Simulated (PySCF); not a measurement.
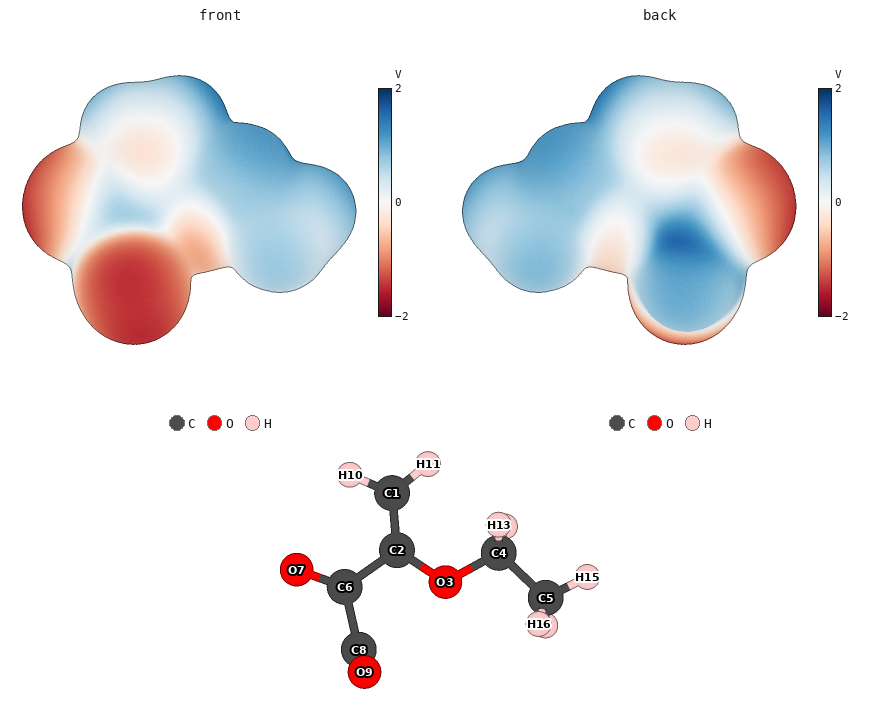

*C₆H₈O₃. The electrostatic potential painted on the density surface at 0.002 e/bohr³, seen from the front and from behind; red is negative and blue positive. The bare structure is drawn below in the same view.*

Geometry: GFN2-xTB.

Level of theory: PBE0/pcSseg-1, SCF density, gas phase, non-relativistic (PySCF 2.14.0).

```xyz
17

C     0.4603    1.7783   -0.9558
C     0.7610    0.6508   -0.3052
O    -0.0660   -0.1557    0.4021
C    -1.4464    0.1702    0.4365
C    -2.1542   -0.9026    1.2463
C     2.1535    0.1226   -0.3244
O     3.1041    0.7222   -0.7601
C     2.2532   -1.2538    0.3126
O     2.0631   -2.2983   -0.2330
H     1.2495    2.2979   -1.4680
H    -0.5267    2.1999   -1.0031
H    -1.5801    1.1572    0.8998
H    -1.8407    0.2063   -0.5876
H    -1.7538   -0.9300    2.2559
H    -3.2182   -0.6900    1.2899
H    -2.0004   -1.8745    0.7859
H     2.5350   -1.1884    1.3848
```

Where is the surface potential most negative and most positive?

The most negative region (about −1.5 V, or −35 kcal/mol for a unit charge) lies over O7 and O9, the most positive (about +1.5 V, or +35 kcal/mol for a unit charge) over the π face of C6 and C8.

How polar is the molecule by this calculation?

Its dipole moment is 4.47 D.

Run time: the PBE0/pcSseg-1 NMR shielding run behind this (17 atoms in its input) needed 38 s of wall time on one thread of Arm Neoverse V2, with a peak memory of 0.89 GiB. The host was shared, so the time is rough.
